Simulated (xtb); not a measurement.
## Frequency calculation, with input and output: CH9BN2S (part 1 of 2)

CH9BN2S, computed with GFN2-xTB (xtb 6.7.1).

The geometry was optimised with GFN2-xTB.

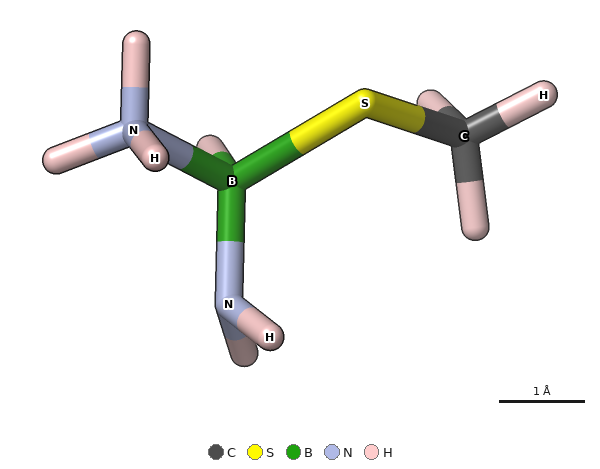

*The structure as given in the input (stick view, seen at a tilt).*

Bond lengths as drawn: B–H 1.18 Å, B–N 1.46 to 1.67 Å, B–S 1.96 Å, C–H 1.09 Å, C–S 1.81 Å and H–N 1.01 to 1.02 Å.

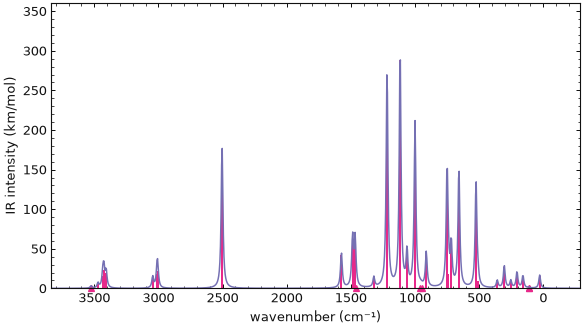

*Harmonic infrared spectrum, unscaled: sticks (degenerate modes added up, dark ones marked on the axis) with a Lorentzian envelope of 16 cm⁻¹ full width, scaled to the tallest stick.*

36 modes from 28 to 3525 cm⁻¹, none imaginary. The strongest line is at 1116 cm⁻¹ (288 km/mol).

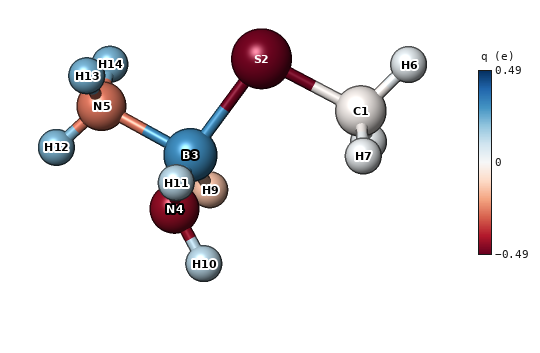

*Mulliken charges, as the colour of each atom (ball-and-stick view, seen at a tilt; atoms are numbered from 1 in the order of the input).*

By element: C −0.02, S −0.47, B +0.30, N −0.43 to −0.26 and H −0.15 to +0.23 e.

The input and output of the run follow.

Input file (mol.xyz)
```
14

C     -1.65789    -0.33872     1.59522
S     -1.22282     0.74069     0.20527
B      0.58723     0.06668    -0.12825
N      0.69009    -1.19261    -0.86757
N      1.11334     1.24390    -1.18440
H     -2.65393    -0.06451     1.92865
H     -1.64602    -1.37456     1.26458
H     -0.93843    -0.19464     2.39729
H      1.24995     0.13330     0.85132
H      0.93412    -2.01899    -0.34897
H     -0.05178    -1.41533    -1.51424
H      2.08087     1.07686    -1.44080
H      0.51955     1.18293    -2.00615
H      0.99571     2.15498    -0.75193
```

File .CHRG
```
0
```

File .UHF
```
0
```

File input.inp
```
$symmetry
   desy=0.3
$end
```

Launch command:
```bash
xtb mol.xyz --hess -I input.inp --gfn 2 > mol.out
```

The program's output
```
* xtb version 6.7.1
   ID    Z sym.   atoms
    1    6 C      1
    2   16 S      2
    3    5 B      3
    4    7 N      4, 5
    5    1 H      6-14

           -------------------------------------------------
          |                Calculation Setup                |
           -------------------------------------------------

          program call               : xtb mol.xyz --hess -I input.inp --gfn 2
          coordinate file            : mol.xyz
          omp threads                :                     1

           -------------------------------------------------
          |                 G F N 2 - x T B                 |
           -------------------------------------------------

      * Hamiltonian:
        H0-scaling (s, p, d)           1.850000    2.230000    2.230000
        zeta-weighting                 0.500000
      * Dispersion:
        s8                             2.700000
        a1                             0.520000
        a2                             5.000000
        s9                             5.000000
      * Repulsion:
        kExp                           1.500000    1.000000
        rExp                           1.000000
      * Coulomb:
        alpha                          2.000000
        third order                    shell-resolved
        anisotropic                    true
        a3                             3.000000
        a5                             4.000000
        cn-shift                       1.200000
        cn-exp                         4.000000
        max-rad                        5.000000

          ...................................................
          :                      SETUP                      :
          :.................................................:
          :  # basis functions                  35          :
          :  # atomic orbitals                  34          :
          :  # shells                           20          :
          :  # electrons                        32          :
          :  max. iterations                   250          :
          :  Hamiltonian                  GFN2-xTB          :
          :  restarted?                      false          :
          :  GBSA solvation                  false          :
          :  PC potential                    false          :
          :  electronic temp.          300.0000000     K    :
          :  accuracy                    1.0000000          :
          :  -> integral cutoff          0.2500000E+02      :
          :  -> integral neglect         0.1000000E-07      :
          :  -> SCF convergence          0.1000000E-05 Eh   :
          :  -> wf. convergence          0.1000000E-03 e    :
          :  Broyden damping             0.4000000          :
          :  net charge                          0          :
          :  unpaired electrons                  0          :
          ...................................................

 iter      E             dE          RMSdq      gap      omega  full diag
   1    -17.0315399 -0.170315E+02  0.671E+00    4.60       0.0  T
   2    -17.2203412 -0.188801E+00  0.416E+00    4.81       1.0  T
   3    -17.2301675 -0.982637E-02  0.216E+00    4.69       1.0  T
   4    -17.2393809 -0.921341E-02  0.120E+00    4.47       1.0  T
   5    -17.2487020 -0.932110E-02  0.337E-01    4.48       1.0  T
   6    -17.2486917  0.102962E-04  0.131E-01    4.48       1.0  T
   7    -17.2487245 -0.327057E-04  0.480E-02    4.48       1.0  T
   8    -17.2487326 -0.816369E-05  0.161E-02    4.48       1.7  T
   9    -17.2487321  0.537454E-06  0.885E-03    4.48       3.0  T
  10    -17.2487325 -0.459372E-06  0.434E-03    4.48       6.2  T
  11    -17.2487328 -0.240938E-06  0.104E-03    4.48      25.8  T
  12    -17.2487328 -0.160812E-07  0.243E-04    4.48     110.0  T
  13    -17.2487328  0.235161E-09  0.261E-04    4.48     102.5  T

   *** convergence criteria satisfied after 13 iterations ***

         #    Occupation            Energy/Eh            Energy/eV
      -------------------------------------------------------------
         1        2.0000           -0.6634240             -18.0527
       ...           ...                  ...                  ...
        10        2.0000           -0.4666978             -12.6995
        11        2.0000           -0.4572770             -12.4431
        12        2.0000           -0.4283642             -11.6564
        13        2.0000           -0.4217905             -11.4775
        14        2.0000           -0.3804847             -10.3535
        15        2.0000           -0.3391710              -9.2293
        16        2.0000           -0.3110448              -8.4640 (HOMO)
        17                         -0.1464430              -3.9849 (LUMO)
        18                         -0.0468356              -1.2745
        19                         -0.0372807              -1.0145
        20                          0.0325369               0.8854
        21                          0.0400808               1.0907
       ...                                ...                  ...
        34                          0.4625929              12.5878
      -------------------------------------------------------------
                  HL-Gap            0.1646017 Eh            4.4790 eV
             Fermi-level           -0.2287439 Eh           -6.2244 eV

 SCC (total)                   0 d,  0 h,  0 min,  0.010 sec
 SCC setup                      ...        0 min,  0.000 sec (  1.509%)
 Dispersion                     ...        0 min,  0.000 sec (  2.172%)
 classical contributions        ...        0 min,  0.000 sec (  0.262%)
 integral evaluation            ...        0 min,  0.002 sec ( 15.032%)
 iterations                     ...        0 min,  0.005 sec ( 50.695%)
 molecular gradient             ...        0 min,  0.003 sec ( 29.062%)
 printout                       ...        0 min,  0.000 sec (  1.148%)

         :::::::::::::::::::::::::::::::::::::::::::::::::::::
         ::                     SUMMARY                     ::
         :::::::::::::::::::::::::::::::::::::::::::::::::::::
         :: total energy             -17.067517365648 Eh    ::
         :: gradient norm              0.000051452346 Eh/a0 ::
         :: HOMO-LUMO gap              4.479041338606 eV    ::
         ::.................................................::
         :: SCC energy               -17.248715075258 Eh    ::
         :: -> isotropic ES            0.071186380170 Eh    ::
         :: -> anisotropic ES          0.001385670235 Eh    ::
         :: -> anisotropic XC          0.010518153294 Eh    ::
         :: -> dispersion             -0.008322998663 Eh    ::
         :: repulsion energy           0.181197709610 Eh    ::
         :: add. restraining           0.000000000000 Eh    ::
         :: total charge              -0.000000000000 e     ::
         :::::::::::::::::::::::::::::::::::::::::::::::::::::

           -------------------------------------------------
          |                Numerical Hessian                |
           -------------------------------------------------
step length          :   0.00500
SCC accuracy         :   0.30000
Hessian scale factor :   1.00000
frozen atoms in %    :   0.00000    0
RMS gradient         :   0.00005
estimated CPU  time      0.01 min

writing file <hessian>.

 projected vibrational frequencies (cm⁻¹)
eigval :       -0.00    -0.00    -0.00    -0.00     0.00     0.00
eigval :       28.07   110.11   115.22   158.60   205.06   253.28
eigval :      304.26   358.94   508.36   524.23   657.63   717.50
eigval :      741.56   750.07   912.02   949.08   960.61   999.68
eigval :     1062.25  1116.06  1217.92  1320.68  1461.85  1465.69
eigval :     1467.02  1486.64  1573.80  2504.09  3005.73  3011.14
eigval :     3044.57  3407.51  3425.20  3433.76  3470.75  3524.66
           -------------------------------------------------
          |                Property Printout                |
           -------------------------------------------------

    * Orbital Energies and Occupations

         #    Occupation            Energy/Eh            Energy/eV
      -------------------------------------------------------------
         1        2.0000           -0.6634242             -18.0527
       ...           ...                  ...                  ...
         4        2.0000           -0.5746535             -15.6371
         5        2.0000           -0.5679665             -15.4552
         6        2.0000           -0.5642084             -15.3529
         7        2.0000           -0.5349781             -14.5575
         8        2.0000           -0.4877772             -13.2731
         9        2.0000           -0.4696229             -12.7791
        10        2.0000           -0.4666982             -12.6995
        11        2.0000           -0.4572785             -12.4432
        12        2.0000           -0.4283645             -11.6564
        13        2.0000           -0.4217932             -11.4776
        14        2.0000           -0.3804864             -10.3536
        15        2.0000           -0.3391715              -9.2293
        16        2.0000           -0.3110447              -8.4640 (HOMO)
        17                         -0.1464435              -3.9849 (LUMO)
        18                         -0.0468379              -1.2745
        19                         -0.0372827              -1.0145
        20                          0.0325363               0.8854
        21                          0.0400799               1.0906
        22                          0.0586218               1.5952
        23                          0.0872383               2.3739
        24                          0.1207115               3.2847
        25                          0.1516253               4.1259
        26                          0.1663404               4.5264
        27                          0.1676758               4.5627
       ...                                ...                  ...
        34                          0.4625900              12.5877
      -------------------------------------------------------------
                  HL-Gap            0.1646012 Eh            4.4790 eV
             Fermi-level           -0.2287441 Eh           -6.2244 eV
```

The xtb run behind this (14 atoms in its input) took 0.67 s of wall time on one thread of Intel Xeon at 2.7 GHz. The host was shared with other jobs, which can slow a run.
